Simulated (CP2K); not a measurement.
# Cyclopropene: bond lengths and angles

Cyclopropene (C₃H₄), its geometry optimised with PBE in CP2K. Hydrogen atoms carry no label.

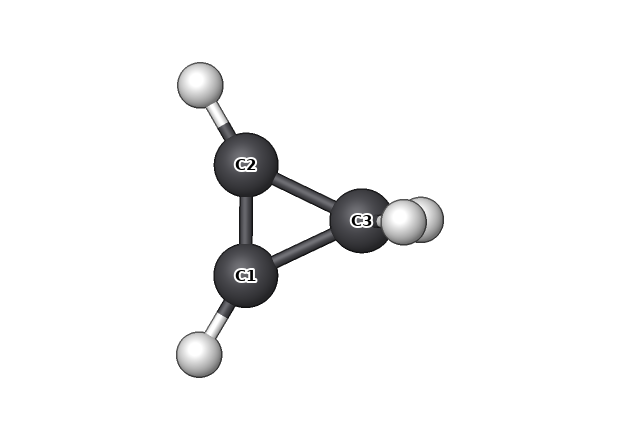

Among the bonds without hydrogen the shortest is a C–C bond with 1.300 Å, the longest a C–C bond with 1.517 Å. As a rule a carbon–carbon single bond measures about 1.54 Å, a double bond 1.34 Å and a triple bond 1.20 Å, so the lengths tell the bonds apart.

| bond | length (Å) |
| --- | --- |
| C1–C2 | 1.300 |
| C1–C3 | 1.517 |
| C2–C3 | 1.517 |

| angle | degrees |
| --- | --- |
| C2–C1–C3 | 64.6 |
| C1–C2–C3 | 64.7 |
| C1–C3–C2 | 50.8 |

The run (CP2K, relaxation, PBE, C3H4, 7 atoms, basis TZV2P-MOLOPT) took 53 s on 2 threads of Arm Neoverse V2, shared host.
